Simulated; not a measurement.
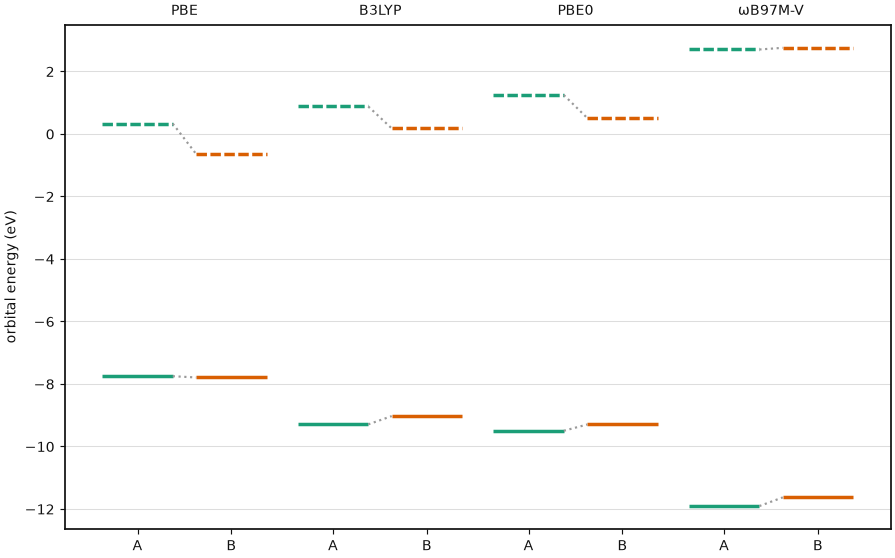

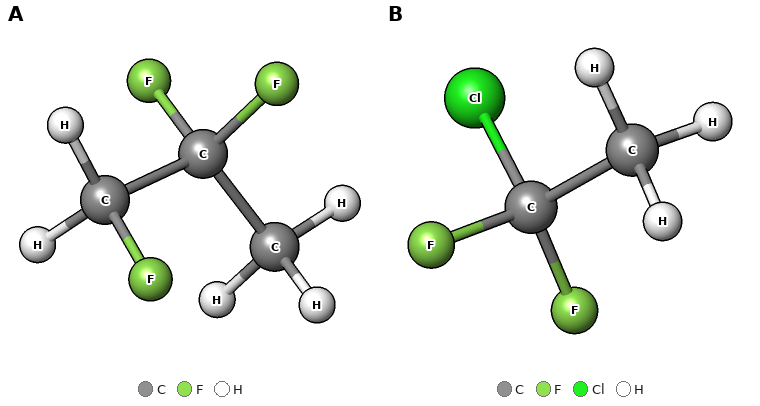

One change: A, C₃H₅F₃ (SMILES CC(F)(F)CF), becomes B, C₂H₃ClF₂ (SMILES CC(F)(F)Cl). CH₂F (bound through C) on C is replaced by Cl. HOMO (solid) and LUMO (dashed) computed in def2-TZVPP at PBE0-D4/def2-TZVP geometries, both minima by their frequencies, gas phase. Empty levels above zero depend strongly on the basis.

Q: What does the change do to HOMO and LUMO?

A: PBE: the HOMO falls by 0.04 eV, the LUMO falls by 0.97 eV, and the separation goes from 8.08 to 7.15 eV. B3LYP: the HOMO rises by 0.26 eV, the LUMO falls by 0.70 eV, and the separation goes from 10.17 to 9.20 eV. PBE0: the HOMO rises by 0.20 eV, the LUMO falls by 0.74 eV, and the separation goes from 10.74 to 9.81 eV. ωB97M-V: the HOMO rises by 0.28 eV, the LUMO rises by 0.05 eV, and the separation goes from 14.61 to 14.39 eV.

Q: Do the functionals agree on the effect?

A: Not on every direction; the HOMO shift lies between −0.04 and 0.28 eV and the LUMO shift between −0.97 and 0.05 eV, while the separations themselves differ by up to 7.2 eV between functionals.

Note: one conformer of each flexible molecule.
